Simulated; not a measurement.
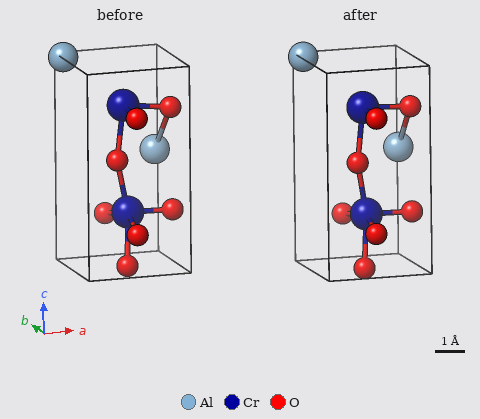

The structure of solid AlCrO3 (a generated structure, set up in P1) (coarse preliminary run) before (left) and after (right) a relaxation, at one scale.

A ball-and-stick model of the cell of the calculation, reduced to other axes, seen slightly off an axis. Lengths and directions refer to the drawn axes.

These are results of DFT PBE, scalar-relativistic, plane waves, PAW, not measurements. Settings: plane-wave cutoff 420 eV; k-point mesh 6 × 6 × 4; occupations gaussian; smearing width 0.2 eV; collinear spin; cell and atoms relaxed; force threshold 0.025 eV/Å; at most 60 steps.

Q: Summarise the run.

A: The run was cut off at its time limit before the relaxation converged, so the last structure is only a point on the way. Over 1 geometry step the energy falls by 1.366 eV per cell of the calculation. The largest force component goes from 4.3 to 2.2 eV/Å. The pressure goes from 5.41 to −0.44 GPa. The atom that moves furthest relative to the cell is an Al atom (0.20 Å roughly along [2 −1 1]). By element the largest moves are Al 0.20 Å, O 0.12 Å, Cr 0.08 Å. Cell: a 3.790 → 3.812 Å (+0.6 %), b 3.802 → 3.824 Å (+0.6 %), c 7.392 → 7.473 Å (+1.1 %), α 88.2° → 90.1°, β 89.4° → 90.4°, γ 88.9° → 89.7°. Volume +2.3 %. Near-neighbour distances that change, for instance: Al–O 2.545 → 2.421 Å, Al–O 2.472 → 2.407 Å, Al–O 2.291 → 2.227 Å, Al–O 2.273 → 2.218 Å. Among the angles between lasting bonds that change: Cr–O–Cr 167.3° → 175.4°, O–Cr–O 167.3° → 175.4°, O–Cr–O 64.7° → 72.4°. The space group stays P1 (No. 1).

Run time: the PBE cell relaxation behind this (10 atoms in its input) was stopped at its time limit after 5.1 min of wall time on one thread of Arm Neoverse V2, with a peak memory of 0.71 GiB. Launch command: `dft run input.yaml --threads 1 --pin off --max-ram 2048MiB --backend cpu --events-out ev --progress --plain --runs-dir out`. The host was shared with other jobs. The program was a development build.
